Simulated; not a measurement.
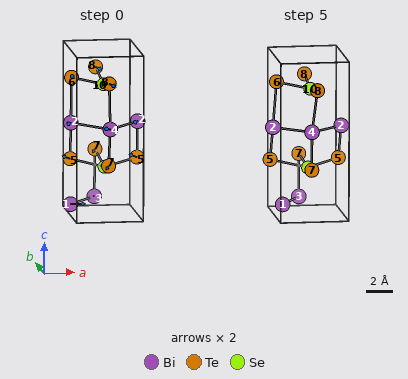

The structure of a crystal of Bi$_{2}$Te$_{2}$Se (a generated structure, set up in P1) (coarse preliminary run) before (left) and after (right) a relaxation, at one scale. The blue arrows give the displacements (the part carried along by the change of the cell is left out), magnified 2 times.

The picture is a ball-and-stick view of the cell of the calculation, seen slightly off an axis.

Theory: DFT PBE, scalar-relativistic, plane waves, PAW. (plane-wave cutoff 420 eV; k-point mesh 4 × 4 × 2; occupations gaussian; smearing width 0.2 eV; no spin polarisation; cell and atoms relaxed; force threshold 0.025 eV/Å; at most 60 steps)

**Summarise the run.**

The run was cut off at its time limit before the relaxation converged, so the last structure is only a point on the way. The energy falls by 0.971 eV per cell of the calculation in 5 geometry steps. Largest force component: 0.65 eV/Å at the start, 0.14 eV/Å at the end. Pressure: 0.23 GPa at the start and 0.01 GPa at the end. The atom that moves furthest relative to the cell is a Bi atom (0.63 Å along +a). By element the largest moves are Bi 0.63 Å, Se 0.41 Å, Te 0.41 Å. The drawn cell changes as follows: a 5.270 → 5.409 Å (+2.6 %), b 5.382 → 5.667 Å (+5.3 %), c 13.246 → 12.823 Å (−3.2 %), α 90.5° → 92.6°, β 91.5° → 91.8°, γ 90.1° → 87.9°; the volume changes by +4.4 %. Near-neighbour distances that change, for instance: Te–Te 3.574 → 4.175 Å, Te–Te 3.970 → 3.557 Å, Se–Te 2.770 → 3.103 Å, Bi–Te 3.781 → 3.451 Å. Among the angles between lasting bonds that change: Te–Se–Te 85.8° → 104.1°, Te–Se–Te 88.2° → 70.9°, Bi–Bi–Bi 96.2° → 112.4°. The space group stays P1 (No. 1). Cost: 9.5 min on 1 thread of Arm Neoverse V1, on a shared host, peak memory 0.84 GiB.

Limits of the set-up: layers or molecules are held without a dispersion correction, so their spacing is unreliable.
